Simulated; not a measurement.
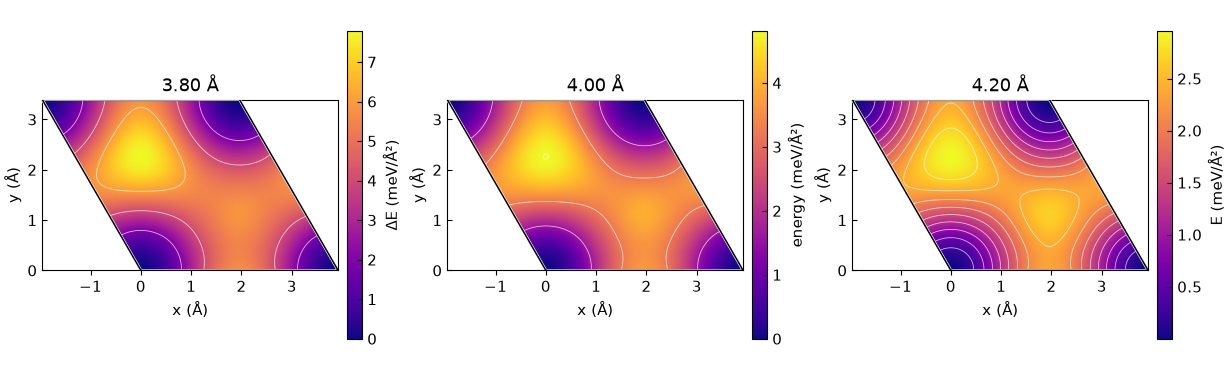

Three maps of one series, each from its own lowest grid point and on its own colour scale; the layer distance changes from map to map. A bilayer of two SiGe sheets of the honeycomb type (4 atoms in the cell). The upper layer of a bilayer is slid over the lower one; relaxed at each slide: nothing; the origin of the map has Ge4 above Si1. Places are given modulo a cell vector. The map is drawn in real space over the plane of the slide. The scan uses a 6 × 6 grid. Energies: meV/Å², counted from the lowest grid point. At a held distance the lowest stacking need not be the one that binds best once the distance relaxes. The calculation used DFT PBE+D3(BJ), scalar-relativistic, plane waves, PAW. Settings: cutoff 420 eV, k-mesh 9×9×1, gaussian smearing 0.1 eV, no spin polarisation.

Drawn: a smooth colour map with a few white contour lines, the outline of one cell of the plane. Between grid points the surface is interpolated.

The span runs from the lowest to the highest grid point; passes are read from the interpolated surfaces.

| layer distance | lowest grid point | span (meV/Å²) | easiest pass (meV/Å²) |
| --- | --- | --- | --- |
| 3.80 Å | Ge above Si | 7.8 | 5.4 |
| 4.00 Å | Ge above Si | 4.8 | 3.6 |
| 4.20 Å | Ge above Si | 3.0 | 2.3 |

One more map of the series was computed, for the layer distance 4.40 Å. What do you expect for it?

Answer. A straight line of ln(span) against the layer distance through the 3 maps has the slope −2.4 per Å (a decay length of 0.41 Å) and gives 1.82 meV/Å² at 4.40 Å. The computed span is 1.82 meV/Å², above the fit by 0 %. The lowest grid point is Ge above Si, as for 3.80 Å, 4.00 Å and 4.20 Å. The easiest pass out of the lowest well is about 1.5 meV/Å².

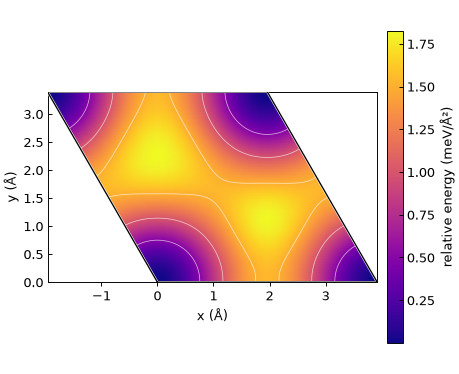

The map for 4.40 Å.

PAW datasets: the set soft_1.

Time and hardware: 4 timed runs behind this (inputs of 4 atoms) took 82 s to 3.6 min of wall time each, on one thread of various AMD EPYC and Arm Neoverse processors. Launch command: `dft run input.yaml --threads 1 --pin off --max-ram 3072MiB --backend cpu --events-out ev --progress --plain --runs-dir out`. The hosts were shared, and the program was a development build.
